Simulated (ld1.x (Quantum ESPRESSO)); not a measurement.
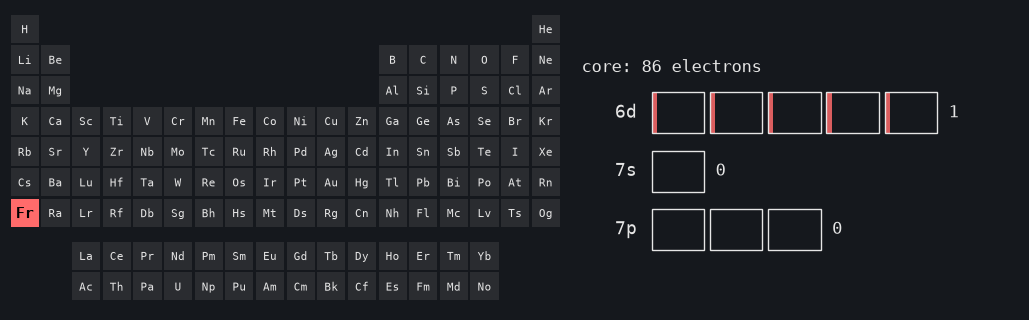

Left, the place of francium in the periodic table; right, the valence shells of the reference configuration: a box for each of the 2l + 1 orbitals, shaded by the share of the shell that is filled, with the electron count at the right.

## Run report: Fr, pseudopotential generation (part 1 of 2)

- system: francium (Fr, Z = 87), core [Rn], reference valence 6d1 7s0 7p0, valence charge 1.
- method: PAW potential, LDA (PZ), fully relativistic, made with ld1.x (Quantum ESPRESSO) 7.5

### Input
```
 &input
   title='Fr', zed=87., rel=2, dft='PZ', iswitch=3,
   config='[Rn] 6d1 7s0 7p0', rel_dist='average',
   nld=5, rlderiv=4.90, eminld=-2.0, emaxld=5.0, deld=0.02
 /
 &inputp
   pseudotype=3, lpaw=.true., tm=.true., lloc=-2, rcloc=2.10,
   nlcc=.true., rcore=2.30,
   which_augfun='PSQ', rmatch_augfun_nc=.true.,
   file_pseudopw='Fr.UPF', file_wfcaegen='ae.wfc', file_wfcncgen='nc.wfc', file_beta='beta', file_chi='chi', file_wfcusgen='us.wfc'
 /
6
7S  1  0   0.00   0.00  2.00  2.10  0.0
7S  1  0   0.00   4.90  2.00  2.10  0.0
7P  2  1   0.00   0.00  3.50  4.10  0.0
7P  2  1   0.00   0.60  3.50  4.10  0.0
6D  3  2   1.00   0.00  4.10  4.50  0.0
6D  3  2   0.00   1.20  4.10  4.50  0.0
 &test
   configts(1)='6d1 7s0 7p0'
 /
```

### Input of the test run
```
 &input
   title='Fr', zed=87., rel=2, dft='PZ', iswitch=2,
   config='[Rn] 6d1 7s0 7p0', rel_dist='average'
 /
 &test
   file_pseudo='Fr.UPF', nconf=5,
   configts(1)='6d1 7s0 7p0',
   configts(2)='6d0 7s1 7p0',
   configts(3)='6d0 7s0.5 7p0',
   configts(4)='6d0 7s0 7p1',
   configts(5)='6d0.5 7s0.5 7p0'
 /
```

Hardware: 1 CPU thread, shared host.

Launched with:
```bash
ld1.x < Fr.in > Fr.out
```

### Log
```
     Program LD1 v.7.5
 classical turning point too close to mesh           7           0          -1
 classical turning point too close to mesh           7           1           1
 classical turning point too close to mesh           7           1          -2
     --------------------------- All-electron run ----------------------------

     Fr
     dirac relativistic calculation

     atomic number is 87.00
     dft =PZ   lsd =0 sic =0 latt =0  beta=0.20 tr2=1.0E-14
     Exchange-correlation= PZ
                           (   1   1   0   0   0   0   0)
     mesh =1287 r(mesh) = 100.39294 a.u. xmin = -7.00 dx = 0.01250
     1 Ry =  13.60569312 eV, c = 137.03599908

     n l j   nl                  e(Ry)          e(Ha)          e(eV)
     Spin orbit split results
     1 0 0.5 1S 1( 2.00)     -7433.3070     -3716.6535   -101135.2938
     2 0 0.5 2S 1( 2.00)     -1358.5656      -679.2828    -18484.2267
     2 1 0.5 2P 1( 2.00)     -1307.6966      -653.8483    -17792.1188
     2 1 1.5 2P 1( 4.00)     -1094.0209      -547.0105    -14884.9128
     3 0 0.5 3S 1( 2.00)      -335.0412      -167.5206     -4558.4675
     3 1 0.5 3P 1( 2.00)      -311.9673      -155.9837     -4244.5314
     3 1 1.5 3P 1( 4.00)      -263.4891      -131.7446     -3584.9521
     4 0 0.5 4S 1( 2.00)       -81.0017       -40.5008     -1102.0842
     4 1 0.5 4P 1( 2.00)       -70.8063       -35.4031      -963.3684
     4 1 1.5 4P 1( 4.00)       -58.5230       -29.2615      -796.2462
     3 2 1.5 3D 1( 4.00)      -226.1702      -113.0851     -3077.2023
     3 2 2.5 3D 1( 6.00)      -216.0650      -108.0325     -2939.7135
     5 0 0.5 5S 1( 2.00)       -16.2740        -8.1370      -221.4187
     5 1 0.5 5P 1( 2.00)       -12.5223        -6.2611      -170.3740
     5 1 1.5 5P 1( 4.00)        -9.8706        -4.9353      -134.2962
     4 2 1.5 4D 1( 4.00)       -42.0625       -21.0313      -572.2901
     4 2 2.5 4D 1( 6.00)       -39.7779       -19.8889      -541.2053
     6 0 0.5 6S 1( 2.00)        -2.1303        -1.0652       -28.9844
     5 2 1.5 5D 1( 4.00)        -4.4704        -2.2352       -60.8223
     5 2 2.5 5D 1( 6.00)        -4.1034        -2.0517       -55.8291
     4 3 2.5 4F 1( 6.00)       -18.2347        -9.1173      -248.0952
     4 3 3.5 4F 1( 8.00)       -17.6743        -8.8372      -240.4715
     6 1 0.5 6P 1( 2.00)        -1.1937        -0.5968       -16.2407
     6 1 1.5 6P 1( 4.00)        -0.8537        -0.4269       -11.6158
     6 2 1.5 6D 1( 0.40)        -0.0522        -0.0261        -0.7105
     6 2 2.5 6D 1( 0.60)        -0.0460        -0.0230        -0.6252
     7 0 0.5 7S 1( 0.00)        -0.1933        -0.0966        -2.6294
     7 1 0.5 7P 1( 0.00)        -0.0837        -0.0419        -1.1389
     7 1 1.5 7P 1( 0.00)        -0.0682        -0.0341        -0.9273
     Averaged results
     1 0     1S 1( 2.00)     -7433.3070     -3716.6535   -101135.2938
     2 0     2S 1( 2.00)     -1358.5656      -679.2828    -18484.2267
     2 1     2P 1( 6.00)     -1165.2461      -582.6231    -15853.9814
     3 0     3S 1( 2.00)      -335.0412      -167.5206     -4558.4675
     3 1     3P 1( 6.00)      -279.6485      -139.8243     -3804.8119
     4 0     4S 1( 2.00)       -81.0017       -40.5008     -1102.0842
     4 1     4P 1( 6.00)       -62.6174       -31.3087      -851.9536
     3 2     3D 1(10.00)      -220.1071      -110.0535     -2994.7090
     5 0     5S 1( 2.00)       -16.2740        -8.1370      -221.4187
     5 1     5P 1( 6.00)       -10.7545        -5.3772      -146.3222
     4 2     4D 1(10.00)       -40.6917       -20.3459      -553.6392
     6 0     6S 1( 2.00)        -2.1303        -1.0652       -28.9844
     5 2     5D 1(10.00)        -4.2502        -2.1251       -57.8264
     4 3     4F 1(14.00)       -17.9145        -8.9572      -243.7388
     6 1     6P 1( 6.00)        -0.9671        -0.4835       -13.1574
     6 2     6D 1( 1.00)        -0.0485        -0.0242        -0.6593
     7 0     7S 1( 0.00)        -0.1933        -0.0966        -2.6294
     7 1     7P 1( 0.00)        -0.0733        -0.0367        -0.9978

     final scf error:  2.4E-15 reached in  28 iterations

     Etot =  -48632.177430 Ry,  -24316.088715 Ha, -661674.482016 eV

     Ekin =   58012.684546 Ry,   29006.342273 Ha,  789302.783178 eV
     Encl = -124242.745627 Ry,  -62121.372813 Ha,-1690408.669758 eV
     Eh   =   18438.480295 Ry,    9219.240148 Ha,  250868.304550 eV
     Exc  =    -840.596645 Ry,    -420.298322 Ha,  -11436.899986 eV

     normalization and overlap integrals

     s(1S/1S) =  1.000000  <r> =   0.0148  <r2> =    0.0003  r(max) =   0.0090
     s(2S/2S) =  1.000000  <r> =   0.0615  <r2> =    0.0045  r(max) =   0.0528
     s(2P/2P) =  1.000000  <r> =   0.0501  <r2> =    0.0032  r(max) =   0.0386
     s(2P/2P) =  1.000000  <r> =   0.0597  <r2> =    0.0043  r(max) =   0.0466
     s(3S/3S) =  1.000000  <r> =   0.1599  <r2> =    0.0294  r(max) =   0.1491
     s(3P/3P) =  1.000000  <r> =   0.1507  <r2> =    0.0266  r(max) =   0.1383
     s(3P/3P) =  1.000000  <r> =   0.1680  <r2> =    0.0328  r(max) =   0.1548
     s(4S/4S) =  1.000000  <r> =   0.3501  <r2> =    0.1386  r(max) =   0.3317
     s(4P/4P) =  1.000000  <r> =   0.3496  <r2> =    0.1393  r(max) =   0.3276
     s(4P/4P) =  1.000000  <r> =   0.3853  <r2> =    0.1687  r(max) =   0.3621
     s(3D/3D) =  1.000000  <r> =   0.1453  <r2> =    0.0248  r(max) =   0.1205
     s(3D/3D) =  1.000000  <r> =   0.1505  <r2> =    0.0265  r(max) =   0.1236
     s(5S/5S) =  1.000000  <r> =   0.7499  <r2> =    0.6294  r(max) =   0.7023
     s(5P/5P) =  1.000000  <r> =   0.7885  <r2> =    0.6993  r(max) =   0.7291
     s(5P/5P) =  1.000000  <r> =   0.8720  <r2> =    0.8550  r(max) =   0.8058
     s(4D/4D) =  1.000000  <r> =   0.3852  <r2> =    0.1712  r(max) =   0.3531
     s(4D/4D) =  1.000000  <r> =   0.3962  <r2> =    0.1809  r(max) =   0.3621
     s(6S/6S) =  1.000000  <r> =   1.7624  <r2> =    3.4859  r(max) =   1.5826
     s(5D/5D) =  1.000000  <r> =   1.0169  <r2> =    1.1813  r(max) =   0.8906
     s(5D/5D) =  1.000000  <r> =   1.0501  <r2> =    1.2602  r(max) =   0.9246
     s(4F/4F) =  1.000000  <r> =   0.3945  <r2> =    0.1840  r(max) =   0.3116
     s(4F/4F) =  1.000000  <r> =   0.4002  <r2> =    0.1892  r(max) =   0.3156
     s(6P/6P) =  1.000000  <r> =   2.0512  <r2> =    4.7712  r(max) =   1.7711
     s(6P/6P) =  1.000000  <r> =   2.3523  <r2> =    6.2953  r(max) =   2.0069
     s(6D/6D) =  1.000000  <r> =   6.3744  <r2> =   51.8705  r(max) =   3.8443
     s(6D/6D) =  1.000000  <r> =   6.9478  <r2> =   61.1605  r(max) =   4.2486
     s(7S/7S) =  1.000000  <r> =   5.3889  <r2> =   33.2267  r(max) =   4.4664
     s(7P/7P) =  1.000000  <r> =   7.7729  <r2> =   69.4435  r(max) =   6.4179
     s(7P/7P) =  1.000000  <r> =   8.8123  <r2> =   88.5060  r(max) =   7.4565

     ------------------------ End of All-electron run ------------------------

     --------------------- Generating PAW atomic setup --------------------

      Generating local potential from pseudized AE potential:
      Matching radius rcloc =   2.1000
      Enforcing V''(0)=0 (lloc=-2)

      Local pseudo, rcloc= 2.084 Estimated cut-off energy=     7.40 Ry

      Computing core charge for nlcc:

       r > 2.30 : true rho core
       r < 2.30 : rho core = a sin(br)/r    a=   2.92  b=   1.09

      Integrated core pseudo-charge :   9.33

     Fully relativistic calculation: |psi|^2

     Wfc 7S LC norm =  0.99998081 SC norm =  0.00001843 missing  0.00000076
     Speed at rcutus      0.023 a.u.,  v/c =  0.000167,  (v/c)^2 =  0.00000003

     Wfc 7P LC norm =  0.99999188 SC norm =  0.00000799 missing  0.00000013
     Speed at rcutus      0.174 a.u.,  v/c =  0.001271,  (v/c)^2 =  0.00000162

     Wfc 7P LC norm =  0.99999382 SC norm =  0.00000523 missing  0.00000096
     Speed at rcutus      0.118 a.u.,  v/c =  0.000865,  (v/c)^2 =  0.00000075

     Wfc 6D LC norm =  0.99998496 SC norm =  0.00001488 missing  0.00000016
     Speed at rcutus      0.218 a.u.,  v/c =  0.001590,  (v/c)^2 =  0.00000253

     Wfc 6D LC norm =  0.99998780 SC norm =  0.00001057 missing  0.00000162
     Speed at rcutus      0.210 a.u.,  v/c =  0.001533,  (v/c)^2 =  0.00000235
      Wfc-us  7S rcutus= 2.084  Estimated cut-off energy=    17.59 Ry
      Wfc-us  7S rcutus= 2.084  Estimated cut-off energy=    26.46 Ry
      Wfc-us  7P rcutus= 4.092  Estimated cut-off energy=     9.95 Ry
      Wfc-us  7P rcutus= 4.092  Estimated cut-off energy=     9.68 Ry
      Wfc-us  7P rcutus= 4.092  Estimated cut-off energy=     4.86 Ry
      Wfc-us  7P rcutus= 4.092  Estimated cut-off energy=     4.47 Ry
      Wfc-us  6D rcutus= 4.523  Estimated cut-off energy=     5.46 Ry
      Wfc-us  6D rcutus= 4.523  Estimated cut-off energy=     5.43 Ry
      Wfc-us  6D rcutus= 4.523  Estimated cut-off energy=     5.19 Ry
      Wfc-us  6D rcutus= 4.523  Estimated cut-off energy=     5.08 Ry

     Required augmentation: PSQ   radius:    4.500000
      Problem with multipole  7  2:  9  2 l3=  4      0.0000120
      Problem with multipole  7  2: 10  2 l3=  4      0.0000116
      Problem with multipole  8  2:  9  2 l3=  4      0.0000115
      Problem with multipole  8  2: 10  2 l3=  4      0.0000112
      Problem with multipole  9  2:  9  2 l3=  4     -0.0000193
      Problem with multipole  9  2: 10  2 l3=  4     -0.0000186
      Problem with multipole 10  2: 10  2 l3=  4     -0.0000179

     Q pseudized with Bessel functions
     Expected ecutrho=      93.1327 due to l1=  0   l2=  2

     Estimated PAW energy = -840.487915 Ryd

     The PAW screened D coefficients
     0.29979     0.38938     0.00000     0.00000     0.00000     0.00000
     0.00000     0.00000     0.00000     0.00000
     0.38938     0.92457     0.00000     0.00000     0.00000     0.00000
     0.00000     0.00000     0.00000     0.00000
     0.00000     0.00000     0.56414     0.00000    -0.19264     0.00000
     0.00000     0.00000     0.00000     0.00000
     0.00000     0.00000     0.00000     0.28094     0.00000    -0.01525
     0.00000     0.00000     0.00000     0.00000
     0.00000     0.00000    -0.19264     0.00000     0.16726     0.00000
     0.00000     0.00000     0.00000     0.00000
     0.00000     0.00000     0.00000    -0.01525     0.00000     0.12018
     0.00000     0.00000     0.00000     0.00000
     0.00000     0.00000     0.00000     0.00000     0.00000     0.00000
     0.02449     0.00000     0.03373     0.00000
     0.00000     0.00000     0.00000     0.00000     0.00000     0.00000
     0.00000     0.02505     0.00000     0.03512
     0.00000     0.00000     0.00000     0.00000     0.00000     0.00000
     0.03373     0.00000     0.18683     0.00000
     0.00000     0.00000     0.00000     0.00000     0.00000     0.00000
     0.00000     0.03512     0.00000     0.18938

     The PAW descreened D coefficients (US)
     0.01161     0.20736     0.00000     0.00000     0.00000     0.00000
     0.00000     0.00000     0.00000     0.00000
     0.20736     1.33384     0.00000     0.00000     0.00000     0.00000
     0.00000     0.00000     0.00000     0.00000
     0.00000     0.00000    -1.14553     0.00000     0.09468     0.00000
     0.00000     0.00000     0.00000     0.00000
     0.00000     0.00000     0.00000    -0.43354     0.00000     0.03785
     0.00000     0.00000     0.00000     0.00000
     0.00000     0.00000     0.09468     0.00000     0.56833     0.00000
     0.00000     0.00000     0.00000     0.00000
     0.00000     0.00000     0.00000     0.03785     0.00000     0.69591
     0.00000     0.00000     0.00000     0.00000
     0.00000     0.00000     0.00000     0.00000     0.00000     0.00000
     0.18866     0.00000     0.30413     0.00000
     0.00000     0.00000     0.00000     0.00000     0.00000     0.00000
     0.00000     0.13769     0.00000     0.24089
     0.00000     0.00000     0.00000     0.00000     0.00000     0.00000
     0.30413     0.00000     0.87951     0.00000
     0.00000     0.00000     0.00000     0.00000     0.00000     0.00000
     0.00000     0.24089     0.00000     0.85171

     ------------------- End of pseudopotential generation -------------------

 classical turning point too close to mesh           7           0          -1
 classical turning point too close to mesh           7           1           1
 classical turning point too close to mesh           7           1          -2
     --------------------------- All-electron run ----------------------------

     Fr
     dirac relativistic calculation

     atomic number is 87.00
     dft = SLA  PZ   NOGX NOGC   lsd =0 sic =0 latt =0  beta=0.20 tr2=1.0E-14
     Exchange-correlation=  SLA  PZ   NOGX NOGC
                           (   1   1   0   0   0   0   0)
     mesh =1287 r(mesh) = 100.39294 a.u. xmin = -7.00 dx = 0.01250
     1 Ry =  13.60569312 eV, c = 137.03599908

     n l j   nl                  e(Ry)          e(Ha)          e(eV)
     Spin orbit split results
     1 0 0.5 1S 1( 2.00)     -7433.3070     -3716.6535   -101135.2938
     2 0 0.5 2S 1( 2.00)     -1358.5656      -679.2828    -18484.2267
     2 1 0.5 2P 1( 2.00)     -1307.6966      -653.8483    -17792.1188
     2 1 1.5 2P 1( 4.00)     -1094.0209      -547.0105    -14884.9128
     3 0 0.5 3S 1( 2.00)      -335.0412      -167.5206     -4558.4675
     3 1 0.5 3P 1( 2.00)      -311.9673      -155.9837     -4244.5314
     3 1 1.5 3P 1( 4.00)      -263.4891      -131.7446     -3584.9521
     4 0 0.5 4S 1( 2.00)       -81.0017       -40.5008     -1102.0842
     4 1 0.5 4P 1( 2.00)       -70.8063       -35.4031      -963.3684
     4 1 1.5 4P 1( 4.00)       -58.5230       -29.2615      -796.2462
     3 2 1.5 3D 1( 4.00)      -226.1702      -113.0851     -3077.2023
     3 2 2.5 3D 1( 6.00)      -216.0650      -108.0325     -2939.7135
     5 0 0.5 5S 1( 2.00)       -16.2740        -8.1370      -221.4187
     5 1 0.5 5P 1( 2.00)       -12.5223        -6.2611      -170.3740
     5 1 1.5 5P 1( 4.00)        -9.8706        -4.9353      -134.2962
     4 2 1.5 4D 1( 4.00)       -42.0625       -21.0313      -572.2901
     4 2 2.5 4D 1( 6.00)       -39.7779       -19.8889      -541.2053
     6 0 0.5 6S 1( 2.00)        -2.1303        -1.0652       -28.9844
     5 2 1.5 5D 1( 4.00)        -4.4704        -2.2352       -60.8223
     5 2 2.5 5D 1( 6.00)        -4.1034        -2.0517       -55.8291
     4 3 2.5 4F 1( 6.00)       -18.2347        -9.1173      -248.0952
     4 3 3.5 4F 1( 8.00)       -17.6743        -8.8372      -240.4715
     6 1 0.5 6P 1( 2.00)        -1.1937        -0.5968       -16.2407
     6 1 1.5 6P 1( 4.00)        -0.8537        -0.4269       -11.6158
     6 2 1.5 6D 1( 0.40)        -0.0522        -0.0261        -0.7105
     6 2 2.5 6D 1( 0.60)        -0.0460        -0.0230        -0.6252
     7 0 0.5 7S 1( 0.00)        -0.1933        -0.0966        -2.6294
     7 1 0.5 7P 1( 0.00)        -0.0837        -0.0419        -1.1389
     7 1 1.5 7P 1( 0.00)        -0.0682        -0.0341        -0.9273
     Averaged results
     1 0     1S 1( 2.00)     -7433.3070     -3716.6535   -101135.2938
     2 0     2S 1( 2.00)     -1358.5656      -679.2828    -18484.2267
     2 1     2P 1( 6.00)     -1165.2461      -582.6231    -15853.9814
     3 0     3S 1( 2.00)      -335.0412      -167.5206     -4558.4675
     3 1     3P 1( 6.00)      -279.6485      -139.8243     -3804.8119
     4 0     4S 1( 2.00)       -81.0017       -40.5008     -1102.0842
     4 1     4P 1( 6.00)       -62.6174       -31.3087      -851.9536
     3 2     3D 1(10.00)      -220.1071      -110.0535     -2994.7090
     5 0     5S 1( 2.00)       -16.2740        -8.1370      -221.4187
     5 1     5P 1( 6.00)       -10.7545        -5.3772      -146.3222
     4 2     4D 1(10.00)       -40.6917       -20.3459      -553.6392
     6 0     6S 1( 2.00)        -2.1303        -1.0652       -28.9844
     5 2     5D 1(10.00)        -4.2502        -2.1251       -57.8264
     4 3     4F 1(14.00)       -17.9145        -8.9572      -243.7388
     6 1     6P 1( 6.00)        -0.9671        -0.4835       -13.1574
     6 2     6D 1( 1.00)        -0.0485        -0.0242        -0.6593
     7 0     7S 1( 0.00)        -0.1933        -0.0966        -2.6294
     7 1     7P 1( 0.00)        -0.0733        -0.0367        -0.9978

     final scf error:  2.4E-15 reached in  28 iterations

     Etot =  -48632.177430 Ry,  -24316.088715 Ha, -661674.482016 eV

     Ekin =   58012.684546 Ry,   29006.342273 Ha,  789302.783178 eV
     Encl = -124242.745627 Ry,  -62121.372813 Ha,-1690408.669758 eV
     Eh   =   18438.480295 Ry,    9219.240148 Ha,  250868.304550 eV
     Exc  =    -840.596645 Ry,    -420.298322 Ha,  -11436.899986 eV

     normalization and overlap integrals

     s(1S/1S) =  1.000000  <r> =   0.0148  <r2> =    0.0003  r(max) =   0.0090
     s(2S/2S) =  1.000000  <r> =   0.0615  <r2> =    0.0045  r(max) =   0.0528
     s(2P/2P) =  1.000000  <r> =   0.0501  <r2> =    0.0032  r(max) =   0.0386
     s(2P/2P) =  1.000000  <r> =   0.0597  <r2> =    0.0043  r(max) =   0.0466
     s(3S/3S) =  1.000000  <r> =   0.1599  <r2> =    0.0294  r(max) =   0.1491
     s(3P/3P) =  1.000000  <r> =   0.1507  <r2> =    0.0266  r(max) =   0.1383
     s(3P/3P) =  1.000000  <r> =   0.1680  <r2> =    0.0328  r(max) =   0.1548
     s(4S/4S) =  1.000000  <r> =   0.3501  <r2> =    0.1386  r(max) =   0.3317
     s(4P/4P) =  1.000000  <r> =   0.3496  <r2> =    0.1393  r(max) =   0.3276
     s(4P/4P) =  1.000000  <r> =   0.3853  <r2> =    0.1687  r(max) =   0.3621
     s(3D/3D) =  1.000000  <r> =   0.1453  <r2> =    0.0248  r(max) =   0.1205
     s(3D/3D) =  1.000000  <r> =   0.1505  <r2> =    0.0265  r(max) =   0.1236
     s(5S/5S) =  1.000000  <r> =   0.7499  <r2> =    0.6294  r(max) =   0.7023
     s(5P/5P) =  1.000000  <r> =   0.7885  <r2> =    0.6993  r(max) =   0.7291
     s(5P/5P) =  1.000000  <r> =   0.8720  <r2> =    0.8550  r(max) =   0.8058
     s(4D/4D) =  1.000000  <r> =   0.3852  <r2> =    0.1712  r(max) =   0.3531
     s(4D/4D) =  1.000000  <r> =   0.3962  <r2> =    0.1809  r(max) =   0.3621
     s(6S/6S) =  1.000000  <r> =   1.7624  <r2> =    3.4859  r(max) =   1.5826
     s(5D/5D) =  1.000000  <r> =   1.0169  <r2> =    1.1813  r(max) =   0.8906
     s(5D/5D) =  1.000000  <r> =   1.0501  <r2> =    1.2602  r(max) =   0.9246
     s(4F/4F) =  1.000000  <r> =   0.3945  <r2> =    0.1840  r(max) =   0.3116
     s(4F/4F) =  1.000000  <r> =   0.4002  <r2> =    0.1892  r(max) =   0.3156
     s(6P/6P) =  1.000000  <r> =   2.0512  <r2> =    4.7712  r(max) =   1.7711
     s(6P/6P) =  1.000000  <r> =   2.3523  <r2> =    6.2953  r(max) =   2.0069
     s(6D/6D) =  1.000000  <r> =   6.3744  <r2> =   51.8705  r(max) =   3.8443
     s(6D/6D) =  1.000000  <r> =   6.9478  <r2> =   61.1605  r(max) =   4.2486
     s(7S/7S) =  1.000000  <r> =   5.3889  <r2> =   33.2267  r(max) =   4.4664
     s(7P/7P) =  1.000000  <r> =   7.7729  <r2> =   69.4435  r(max) =   6.4179
     s(7P/7P) =  1.000000  <r> =   8.8123  <r2> =   88.5060  r(max) =   7.4565
```

(Continued in part 2.) Outcome of the run: generated; ld1.x warns of wrong node counts.

Timing: the run behind this took 1.8 s (wall time) on one thread (processor not recorded).
